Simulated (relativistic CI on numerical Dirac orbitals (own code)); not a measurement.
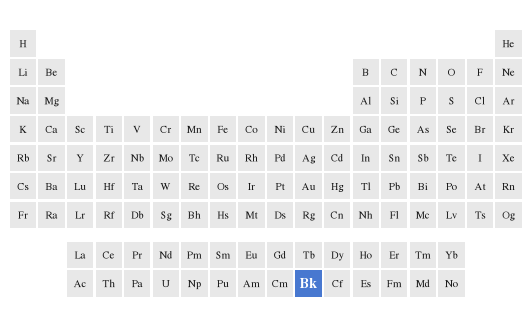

Fig. 1: The place of berkelium in the periodic table.

Bk: relativistic CI calculation

Bk. Level asked for: Dirac-Coulomb-Breit CI, KLI orbitals optimised for each configuration, model QED (radiative potential, 1s self-energy scaled to tabulated hydrogen-like ionisation energies), numerical settings as typed (relativistic CI on numerical Dirac orbitals, in-house).

The input:
```
atom Bk  Z=97  charge=0  electrons=97
nucleus A=247  rms_radius_fm=5.8153
hamiltonian dirac-coulomb  breit=on  qed=on  c_scale=1
orbitals kli  potential=per-configuration
slater_scale 1
correlation none
mixing on
grid step=0.02 r_max=970.8
scf mixing=0.4 start=green max_iterations=30 tolerance=2e-08 node_fill=0.05
configurations
  [Rn] 5f9 7s2
  [Rn] 5f10 7s
  [Rn] 5f11
end
```

Launched within a batch (the task file carries these settings):
```bash
python <driver script> task.json out
```

The program writes its results to a structured record and prints no log; tables and figures of this report are taken from that record.

Outcome:

- outcome: not converged
- hardware: 1 CPU thread, shared host

Diagnosis:

The run did not meet its convergence test, so its last values are not results. To bear in mind: SCF of 1s2 2s2 2p6 3s2 3p6 3d10 4s2 4p6 4d10 4f14 5s2 5p6 5d10 5f9 6s2 6p6 7s2 did not converge.
